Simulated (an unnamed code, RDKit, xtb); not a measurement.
**C5H3NO2: which of the isomers drawn lies lowest?**

A sample of isomers of C5H3NO2 is drawn. Aim: find which of them has the lowest free energy at 298.15 K, then its properties. The sample is small against all isomers, and the most stable one of this formula need not be in it.

The funnel: GFN2-xTB relaxations, single points with a density functional, relaxations at r2SCAN-D4/def2-SVP, harmonic vibrations (at GFN2-xTB), and a last energy at a higher level. All values are calculated.

### Step 1. Drawing up candidates

Isomers were taken from a list of plausible structures; this is a sample, not all of them. That gives 5 candidates.

```
label         SMILES     spin
 c064  N#Cc1ccc(O)o1  singlet
 c679  N#Cc1coc(O)c1  singlet
 c689    N#Cc1occc1O  singlet
 c915    N#Cc1cocc1O  singlet
 c987    N#Cc1ccoc1O  singlet
```

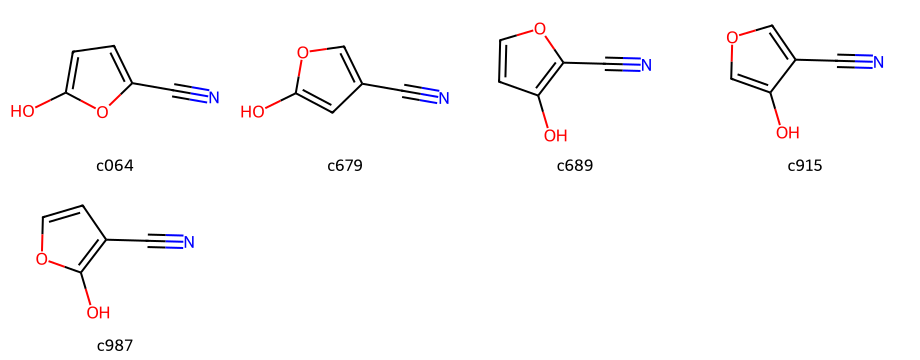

Structural formulas of the candidates.

Candidates are built by distance geometry, with a force field where one applies, in up to four conformers (letters a to d).

### Step 2. First filter: tight binding

All 5 starts are relaxed the same way. One of them, c064a (taken from a list of positional isomers, embedded by distance geometry and MMFF94), in full:

Input file start.xyz:

```xyz
11
c064a
C     -1.375813    -0.162342     0.874822
C     -0.561197     0.929853     0.389913
C     -0.860743     2.147529    -0.194065
C      0.388073     2.747997    -0.416076
C      1.335936     1.935026     0.036523
N     -2.039439    -1.008711     1.254631
O      2.644497     2.004595     0.066597
O      0.802016     0.827578     0.522338
H     -1.834939     2.442927    -0.427797
H      0.530307     3.780298    -0.894419
H      2.861834     1.123572     0.498447
```

On the command line:

```sh
xtb start.xyz --gfn 2 --opt
```

What it wrote, shortened:

```text
* xtb version 6.7.1
[...]
          :  # basis functions                  35          :
[...]
          :  # electrons                        40          :
[...]
          :  Hamiltonian                  GFN2-xTB          :
[...]
          :  net charge                          0          :
          :  unpaired electrons                  0          :
[...]
   *** convergence criteria satisfied after 12 iterations ***
[...]
   *** GEOMETRY OPTIMIZATION CONVERGED AFTER 9 ITERATIONS ***
[...]
   *** convergence criteria satisfied after 3 iterations ***
[...]
         ::                     SUMMARY                     ::
         :::::::::::::::::::::::::::::::::::::::::::::::::::::
         :: total energy             -23.239221602890 Eh    ::
         :: gradient norm              0.000892626507 Eh/a0 ::
         :: HOMO-LUMO gap              3.503414502817 eV    ::
         ::.................................................::
         :: SCC energy               -23.568236047216 Eh    ::
         :: -> isotropic ES            0.036106863521 Eh    ::
         :: -> anisotropic ES          0.002721724796 Eh    ::
         :: -> anisotropic XC          0.016200809810 Eh    ::
         :: -> dispersion             -0.007637060766 Eh    ::
         :: repulsion energy           0.329014444326 Eh    ::
         :: add. restraining           0.000000000000 Eh    ::
         :: total charge              -0.000000000000 e     ::
         :::::::::::::::::::::::::::::::::::::::::::::::::::::
[...]
        20        2.0000           -0.4001457             -10.8885 (HOMO)
        21                         -0.2713975              -7.3851 (LUMO)
[...]
     #   Z          covCN         q      C6AA      α(0)
     1   6          1.894     0.108    28.433     8.612
     2   6          3.098     0.105    25.570     8.287
     3   6          3.025    -0.047    29.131     8.853
     4   6          3.003    -0.093    30.315     9.032
     5   6          2.993     0.269    22.463     7.774
     6   7          0.911    -0.215    25.695     7.331
     7   8          1.659    -0.366    20.206     6.068
     8   8          1.725    -0.218    17.621     5.668
     9   1          0.926     0.059     2.206     2.322
    10   1          0.927     0.063     2.162     2.299
    11   1          0.805     0.335     0.625     1.242
[...]
     #   Z sym  total        # sym  WBO       # sym  WBO       # sym  WBO
 ---------------------------------------------------------------------------
     1   6      3.957 --     6      2.778     2      1.127
     2   6      3.888 --     3      1.495     1      1.127     8      1.036
                             5      0.108
     3   6      3.986 --     2      1.495     4      1.327     9      0.973
     4   6      3.967 --     5      1.476     3      1.327    10      0.971
     5   6      3.893 --     4      1.476     8      1.127     7      1.108
                             2      0.108
     6   7      2.996 --     1      2.778
     7   8      2.149 --     5      1.108    11      0.867
     8   8      2.396 --     5      1.127     2      1.036
     9   1      0.996 --     3      0.973
    10   1      0.995 --     4      0.971
    11   1      0.888 --     7      0.867
[...]
molecular dipole:
                 x           y           z       tot (Debye)
 q only:        0.775       0.620      -0.252
   full:        1.137       0.811      -0.322       3.643
molecular quadrupole (traceless):
[...]
          | TOTAL ENERGY              -23.239221602890 Eh   |
          | GRADIENT NORM               0.000892626507 Eh/α |
          | HOMO-LUMO GAP               3.503414502817 eV   |
           -------------------------------------------------
[...]
```

### Step 3. What the search left

5 of the 5 relaxations converged. 5 distinct structures remain:

```csv
label,start,SMILES after,spin,energy (kcal/mol)
c064a,drawn,N#Cc1ccc(O)o1,singlet,0.0
c987a,drawn,N#Cc1ccoc1O,singlet,1.4
c679a,drawn,N#Cc1coc(O)c1,singlet,2.9
c689a,drawn,N#Cc1occc1O,singlet,4.4
c915a,drawn,N#Cc1cocc1O,singlet,4.6
```

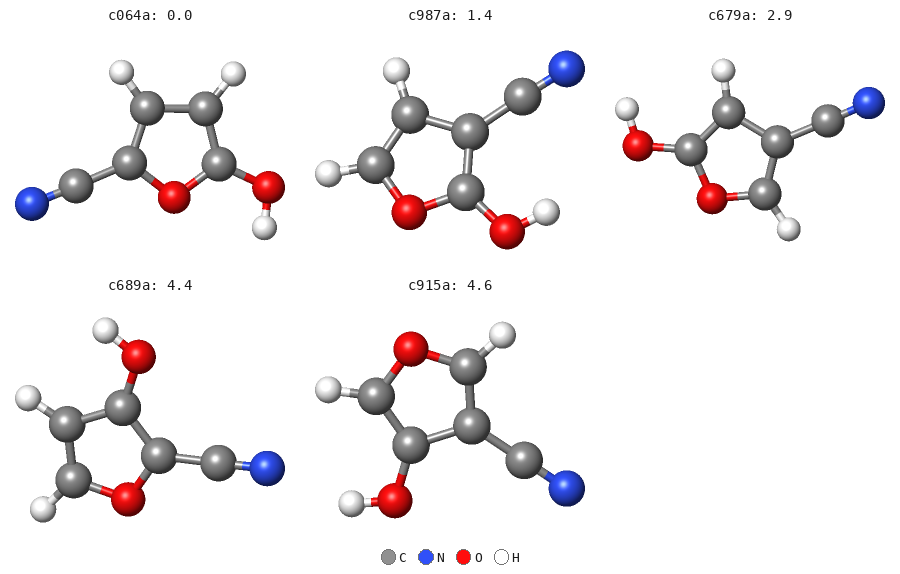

The 5 lowest minima that did not fall apart, with their GFN2-xTB energies in kcal/mol.

### Step 4. Screening with a density functional

A choice of the minima (the low ones first, few conformers of a pattern, up to a cap) and the lowest that fell apart get a single point at r2SCAN-D4/def2-SVP on the tight-binding geometry, and one at HF/STO-3G for comparison. Some singlets are also tried as triplets at the same geometry (label ending in t). The first, c064a:

Input file input.yaml:

```yaml
crystal:
  periodic: [false, false, false]
  atoms:
    - {symbol: C, position_ang: [-1.412234, -0.126680, 0.856069]}
    - {symbol: C, position_ang: [-0.569503, 0.897484, 0.414019]}
    - {symbol: C, position_ang: [-0.866555, 2.099355, -0.181408]}
    - {symbol: C, position_ang: [0.361993, 2.746502, -0.420767]}
    - {symbol: C, position_ang: [1.325562, 1.892681, 0.046418]}
    - {symbol: "N", position_ang: [-2.119944, -0.957501, 1.212216]}
    - {symbol: O, position_ang: [2.650770, 2.027787, 0.058846]}
    - {symbol: O, position_ang: [0.788492, 0.776378, 0.551989]}
    - {symbol: H, position_ang: [-1.845753, 2.464181, -0.414164]}
    - {symbol: H, position_ang: [0.523061, 3.702044, -0.870937]}
    - {symbol: H, position_ang: [3.054644, 1.246092, 0.458635]}
basis:
  gaussian: {orbitals: def2-SVP}
hamiltonian: {xc: {name: r2SCAN}, dispersion: d4}
scf: {lower_state_search: off}
output: {orbitals: {seedname: orbitals}}
```

On the command line:

```sh
dft run input.yaml --threads 2 --pin off --max-ram 5220MiB --events-out events.jsonl --progress --plain --runs-dir runs
```

What it wrote, shortened:

```text
Warning: RAYON_NUM_THREADS=2 ignored (pool sized by the plan → 2); use --threads N
Functional definition: r2SCAN
  name "r2SCAN"
[...]
1422 factors; their error is unknown
[...]
mean field -10802.37263826 eV, -396.9798723449 hartree, gradient 6.2e-6 eV, S^2 0.000000; 0 other end points of the search recorded, 0 dependent functions left out
reference -10802.37264636 eV, -396.9798726426 hartree; 28, 28 occupied and 99, 99 virtual orbitals, 1422 factors
Total energy: -10802.44349244 eV, -396.9824761881 hartree
Checks for a lower state left out: stability, starts, cluster_reference, orbital_swaps, neighbouring_geometries, increment
```

Wall time 3.3 s (2 threads of Arm Neoverse V1, shared host); peak memory 0.16 GiB.

Relative energies in kcal/mol, each column from its lowest structure that stays in one piece:

| label | SMILES | spin | GFN2-xTB | HF/STO-3G | r2SCAN-D4/def2-SVP |
| --- | --- | --- | --- | --- | --- |
| c987a | N#Cc1ccoc1O | singlet | 1.4 | 0.0 | 0.0 |
| c064a | N#Cc1ccc(O)o1 | singlet | 0.0 | 1.1 | 1.1 |
| c679a | N#Cc1coc(O)c1 | singlet | 2.9 | 2.3 | 3.2 |
| c689a | N#Cc1occc1O | singlet | 4.4 | 5.6 | 6.8 |
| c915a | N#Cc1cocc1O | singlet | 4.6 | 6.0 | 7.8 |
| c064at | N#Cc1ccc(O)o1 | triplet | – | – | 75.0 |
| c679at | N#Cc1coc(O)c1 | triplet | – | – | 81.5 |
| c987at | N#Cc1ccoc1O | triplet | – | – | 88.3 |

### Step 5. Third filter: density-functional geometries

5 candidates are relaxed at r2SCAN-D4/def2-SVP (chosen among the lowest in one piece). The first, c987a:

Input file input.yaml:

```yaml
crystal:
  periodic: [false, false, false]
  atoms:
    - {symbol: C, position_ang: [0.794515, -0.312476, 0.105028]}
    - {symbol: C, position_ang: [0.469589, 1.045484, 0.187264]}
    - {symbol: C, position_ang: [1.250934, 2.122883, 0.715083]}
    - {symbol: C, position_ang: [0.495651, 3.234433, 0.565867]}
    - {symbol: C, position_ang: [-0.707144, 1.626049, -0.238125]}
    - {symbol: N, position_ang: [1.027493, -1.433224, 0.022875]}
    - {symbol: O, position_ang: [-0.697911, 2.937282, -0.014084]}
    - {symbol: O, position_ang: [-1.797805, 1.104729, -0.810446]}
    - {symbol: H, position_ang: [2.230922, 2.043389, 1.137109]}
    - {symbol: H, position_ang: [0.667152, 4.261447, 0.813805]}
    - {symbol: H, position_ang: [-1.693954, 0.151537, -0.924244]}
basis:
  gaussian: {orbitals: def2-SVP}
magnetization: {spin_polarized: false, initial_magnetization: 0}
hamiltonian: {xc: r2scan, dispersion: d4}
scf: {lower_state_search: off}
relax: {f_tol: 0.006}
```

On the command line:

```sh
dft run input.yaml --threads 2 --pin off --max-ram 5220MiB --events-out events.jsonl --progress --plain --runs-dir runs
```

What it wrote, shortened:

```text
Warning: RAYON_NUM_THREADS=2 ignored (pool sized by the plan → 2); use --threads N
[...]
[... 2 set-up lines as earlier in the session ...]
[...]
1422 factors; their error is unknown
[...]
mean field -10802.41662029 eV, -396.9814886546 hartree, gradient 3.8e-6 eV, S^2 0.000000; 0 other end points of the search recorded, 0 dependent functions left out
[...]
reference -10802.41662782 eV, -396.9814889315 hartree; 28, 28 occupied and 99, 99 virtual orbitals, 1422 factors
relax step   1: F+E_penalty+E_count = -10802.49002105 eV  Δ(F+E_penalty+E_count) = +0.000e0 eV  max|allowed force component| = 2.514e0 eV/Å  Δτ_max = 0.0000 Å  (21 SCF iters, accepted)
[...]
relax step   6: F+E_penalty+E_count = -10802.56878060 eV  Δ(F+E_penalty+E_count) = -7.140e-5 eV  max|allowed force component| = 2.595e-2 eV/Å  Δτ_max = 0.0090 Å  (24 SCF iters, accepted)
[...]
Atom 2 at     1.264469     2.136707     0.723782 Å, force    -0.001808     0.002535    -0.000987 eV/Å
Atom 3 at     0.498506     3.247555     0.569027 Å, force     0.001193     0.000674     0.000358 eV/Å
Atom 4 at    -0.699285     1.608566    -0.237660 Å, force    -0.000840    -0.002462    -0.000843 eV/Å
Atom 5 at     0.982712    -1.486374    -0.007122 Å, force     0.000400     0.001408     0.000418 eV/Å
Atom 6 at    -0.705799     2.920705    -0.021119 Å, force     0.002990    -0.002105     0.001373 eV/Å
Atom 7 at    -1.789107     1.118839    -0.804144 Å, force    -0.000668    -0.000768    -0.000284 eV/Å
Atom 8 at     2.260613     2.077269     1.156446 Å, force    -0.000285    -0.000394     0.000491 eV/Å
Atom 9 at     0.629730     4.299597     0.803336 Å, force     0.000069     0.000248    -0.000072 eV/Å
Atom 10 at    -1.679121     0.161304    -0.915333 Å, force     0.002417     0.000998     0.001206 eV/Å
Dipole moment:    -0.116117     0.558357     0.041656 e Å
Checks for a lower state left out: stability, starts, cluster_reference, orbital_swaps, neighbouring_geometries, increment
```

Wall time 27 s (2 threads of Arm Neoverse V1, shared host); peak memory 0.16 GiB.

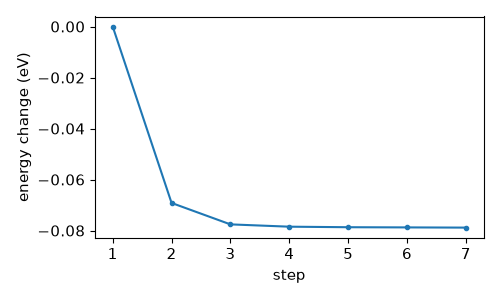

Energy along the run, all evaluated steps.

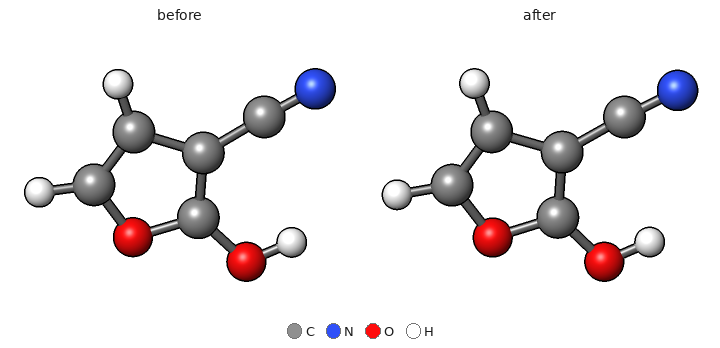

Before and after, at one scale.

After the run. Bond lengths: C1–C2 1.411 Å, C2–C3 1.447 Å, C3–C4 1.358 Å, C2–C5 1.387 Å, C1–N6 1.168 Å, C4–O7 1.380 Å, C5–O7 1.330 Å, C5–O8 1.322 Å, C3–H9 1.088 Å, C4–H10 1.086 Å, O8–H11 0.970 Å. Some angles: C1–C2–C3 130.7°, C1–C2–C5 124.2°, C3–C2–C5 105.0°, C2–C1–N6 177.0°, C2–C3–C4 106.1°, C3–C4–O7 110.3°, C2–C5–O7 111.1°, C2–C5–O8 133.3°, O7–C5–O8 115.5°, C4–O7–C5 107.4°.

### Step 6. The relaxed candidates

| label | spin | r2SCAN-D4/def2-SVP (kcal/mol) | r2SCAN-D4/def2-SVP, relaxed (kcal/mol) | time |
| --- | --- | --- | --- | --- |
| c987a | singlet | 0.0 | 0.0 | 27 s |
| c064a | singlet | 1.1 | 1.4 | 26 s |
| c679a | singlet | 3.2 | 3.2 | 26 s |
| c689a | singlet | 6.8 | 7.2 | 27 s |
| c915a | singlet | 7.8 | 8.2 | 26 s |

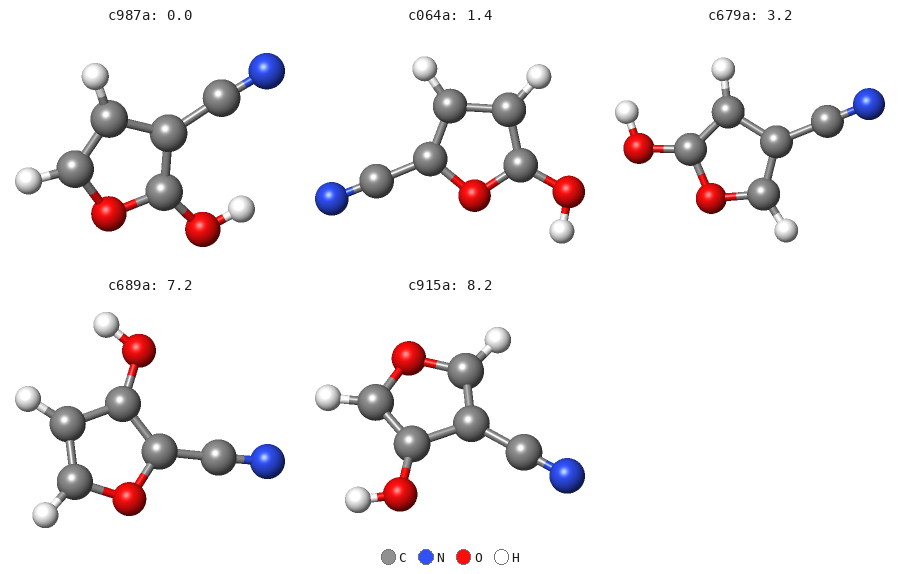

The relaxed structures, with energies at r2SCAN-D4/def2-SVP in kcal/mol.

(Part 1 of 2 ends here.)
